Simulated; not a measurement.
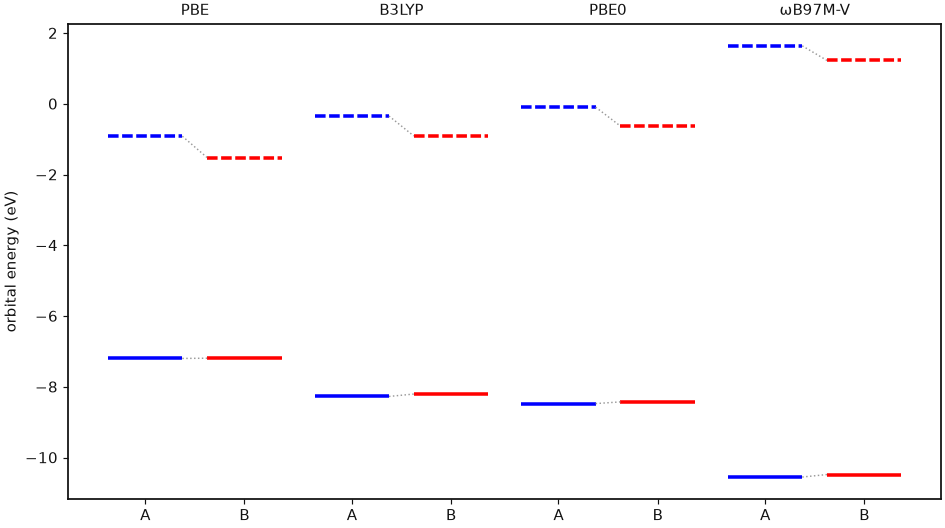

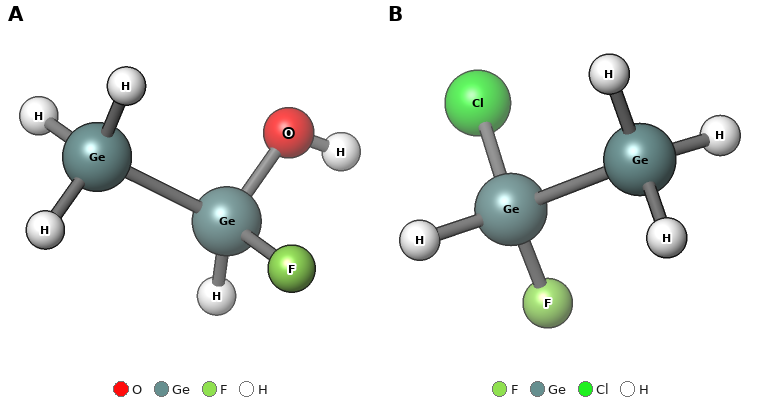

One change: A, Ge₂H₅OF (SMILES [OH][Ge@@H]([F])[GeH3]), becomes B, Ge₂H₄ClF (SMILES [F][Ge@H]([Cl])[GeH3]). OH on Ge is replaced by Cl. HOMO (solid) and LUMO (dashed) computed in def2-TZVPP at PBE0-D4/def2-TZVP geometries, both minima by their frequencies, gas phase. Empty levels above zero depend strongly on the basis.

Question: What does the change do to HOMO and LUMO?

Answer: PBE: the HOMO hardly moves, the LUMO falls by 0.60 eV, and the separation goes from 6.28 to 5.67 eV. B3LYP: the HOMO rises by 0.07 eV, the LUMO falls by 0.56 eV, and the separation goes from 7.93 to 7.30 eV. PBE0: the HOMO rises by 0.05 eV, the LUMO falls by 0.54 eV, and the separation goes from 8.38 to 7.80 eV. ωB97M-V: the HOMO rises by 0.07 eV, the LUMO falls by 0.41 eV, and the separation goes from 12.19 to 11.71 eV.

Question: Do the functionals agree on the effect?

Answer: They agree on the direction for both levels; the HOMO shift lies between 0.01 and 0.07 eV and the LUMO shift between −0.60 and −0.41 eV, while the separations themselves differ by up to 6.0 eV between functionals.
